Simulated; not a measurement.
# Single-point calculation, with input and output: Ni (part 1 of 3)

System: Ni (slab, 5 atoms in the cell).
Method: DFT, r2SCAN, all-electron LAPW, scalar-relativistic, spin-polarised.

It belongs to a series of runs on one base structure; here: vacuum of 11 Å, LAPW. Figures and captions count atoms from 1; the log counts them from 0 in places.

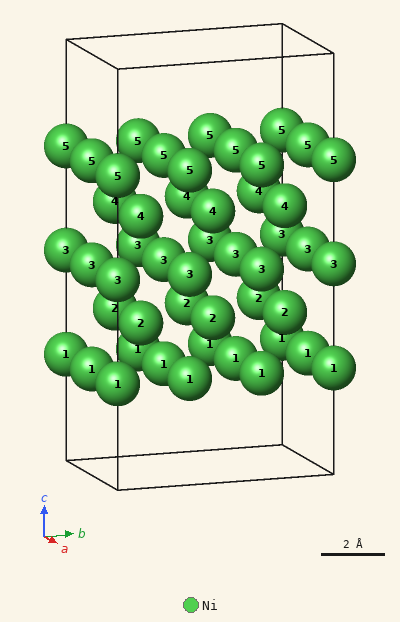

*The structure (spheres-only view of the 2 × 3 repeat of the cell, with the vacuum cut short, seen slightly off an axis; atoms are numbered from 1 in the order of the input).*

Input
```yaml
crystal:
  lattice:
    - [2.4596280553, 0.0, 0.0]
    - [0.0, 2.4596280553, 0.0]
    - [0.0, 0.0, 17.8501]
  atoms:
    - { symbol: Ni, position: [0.0, 0.0, 0.308121981], spin: 1.0 }
    - { symbol: Ni, position: [0.5, 0.5, 0.4016743799], spin: 1.0 }
    - { symbol: Ni, position: [0.0, 0.0, 0.5000000005], spin: 1.0 }
    - { symbol: Ni, position: [0.5, 0.5, 0.5983256208], spin: 1.0 }
    - { symbol: Ni, position: [0.0, 0.0, 0.691878019], spin: 1.0 }
magnetization:
  spin_polarized: true
kpoints:
  mp_grid: { grid: [13, 13, 1] }
scf:
  occupations: { method: fermi_dirac, width: 0.08 }
hamiltonian:
  xc: r2scan
  pseudopotentials: { kind: all_electron, lapw: { basis_error: 0.001 } }
output:
  forces: true
  stress: true
  eigenvalues: true
efield:
  axis: 3
  amplitude: 0
  dipole_correction: true
```

Machine: 3 threads of Intel Xeon (Sapphire Rapids), 64 GiB of memory available, shared host.

Run as:
```bash
dft run input.yaml --threads 3 --pin off --max-ram 9216MiB --backend cpu --events-out ev --progress --plain --runs-dir out
```

The program's output
```
LAPW: plane waves up to 9.366 Å⁻¹, error target 1.0e-3 eV per atom; small_component_spin mean_spin; Ni in spheres of 1.206 Å, 18 of its electrons in bands, Dirac shells [] (how accurate: hamiltonian.pseudopotentials.lapw.basis_error, Limitations)
Engine: dft, x86_64-unknown-linux-gnu
Pseudopotentials: kind: all_electron
Pseudopotential: Ni, LAPW, valence charge 18, lapw/all_electron/scalar/gaussian/Ni, Koelling and Harmon's equation, gaussian nucleus
Functional definition: r2SCAN
  parameter k0 = 0.174
  parameter k1 = 0.065
  parameter a1 = 4.9479
  exchange = r2scan_x(k0 = k0, k1 = k1, a1 = a1)
  correlation = r2scan_c
Crystal: 5 atoms, lattice volume = 107.989 Å³
Basis set: ecut = 334.21273936815464 eV, 1521 PW (Γ), exchange–correlation at level 3
Bands: 57, of which v1, the nominal top of the filled ones, is band 45 counted from 1 (44 counted from 0)
Symmetry: 8 space group operations
k-points: 28 of 169
Non-local potential: Ni, projectors of the file, none
Initial density: superposition of atomic densities (neutral atoms: chi_scale 0, normalization atom)
Starting moments: Σ|m| = 5 μB on 5 of 5 sites
Initial wavefunctions: plane waves of lowest kinetic energy (no species holds an atomic orbital)
Functional: x = r2scan, c = r2scan; τ floored in thin density (d = 2e-4 eV/Å³)
iter 1 solved again at ethr=1.13e-2 eV; its pass at ethr=1.00e-1 eV (dr2=1.02e1 eV) is discarded
```

Timing: the run behind this (5 atoms in its input) needed 3 min of wall time on 3 threads of Intel Xeon Platinum 8488C (Sapphire Rapids). The machine was shared, and the program was a development build.
